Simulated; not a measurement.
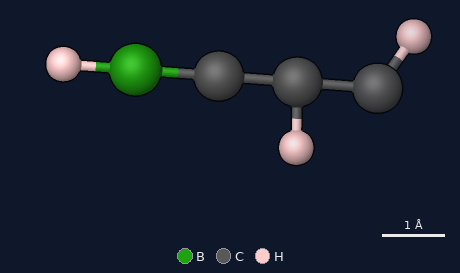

This is the input geometry for a relaxation of C$_{3}$H$_{3}$B. Style: ball-and-stick. Shown face on.



The calculation used RKS PBE-D4/def2-SVP.

Input
```yaml
crystal:
  periodic: [false, false, false]
  atoms:
    - {symbol: B, position_ang: [-2.226297, -0.199153, 0.245900]}
    - {symbol: C, position_ang: [-0.884838, -0.078950, 0.097828]}
    - {symbol: C, position_ang: [0.380272, 0.034143, -0.041966]}
    - {symbol: C, position_ang: [1.673165, 0.149677, -0.184827]}
    - {symbol: H, position_ang: [-3.386061, -0.303091, 0.373965]}
    - {symbol: H, position_ang: [2.134905, 0.041582, -1.159491]}
    - {symbol: H, position_ang: [0.580415, -0.176069, 0.977521]}
basis:
  gaussian: {orbitals: def2-SVP}
hamiltonian: {xc: pbe, dispersion: d4}
relax: {f_tol: 0.03, max_steps: 250}
```

Command:
```bash
dft run in.yaml --threads 2 --pin off --events-out ev --progress --plain --max-ram 4352MiB
```

### Predict the outcome.

The atom that moves furthest after the best rigid fit is H7 (1.50 Å). By element the largest moves are H 1.50 Å, B 0.32 Å, C 0.30 Å. Some distances before and after: C3–H7 1.060 → 2.114 Å, C4–H7 1.628 → 1.102 Å, B1–C2 1.355 → 1.375 Å, B1–H5 1.171 → 1.191 Å. New bonds form: C4–H7 (1.63 → 1.10 Å). Bonds break: C3–H7 (1.06 → 2.11 Å). After 13 geometry steps the energy has fallen by 3.777 eV. The largest force component goes from 4.2 to 0.0026 eV/Å.

Final geometry:

```xyz
7

B    -2.5238   -0.1982    0.1402
C    -1.1518   -0.1243    0.0799
C     0.1410   -0.0550    0.0259
C     1.4617    0.0158   -0.0282
H    -3.7120   -0.2620    0.1934
H     1.9869    0.1051   -0.9932
H     2.0695   -0.0133    0.8910
```

The end point in the same view:

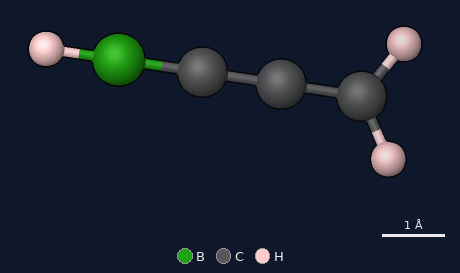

Timing: the run behind this (7 atoms in its input) took 11 s on 2 threads of Arm Neoverse V2. The host was shared, so the time is rough. The program was a development build.
